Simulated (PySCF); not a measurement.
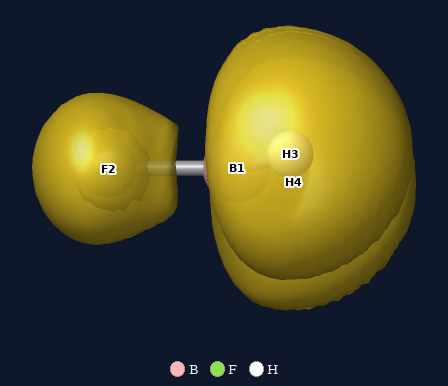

BFH₂ (BH2F). Isosurface of the electron localisation function at 0.75 (yellow), seen from one side. Core shells and regions of very low density are left out.

Geometry: PBE0-D3(BJ)/def2-SVP.

These are results of PBE0/pcSseg-1, SCF density, gas phase, non-relativistic (PySCF 2.14.0), not measurements.

Q: Identify the bonds, lone pairs and shells in this picture.

A: The surface consists of two regions around hydrogen nuclei and one region on F in which the atom's valence shell and bonds are merged.

Values along some short contacts:
B–F (1.32 Å): the ELF peaks at about 0.85 between the atoms: a polar covalent bond. B–H (1.21 Å): the ELF climbs to about 1 towards the hydrogen, as it does in any bond to H; an ordinary covalent bond to hydrogen.

The PBE0/pcSseg-1 NMR shielding run behind this (4 atoms in its input) took 3.2 s (wall time) on one thread of Arm Neoverse N1, with a peak memory of 0.26 GiB. The host was shared with other jobs, which can slow a run.
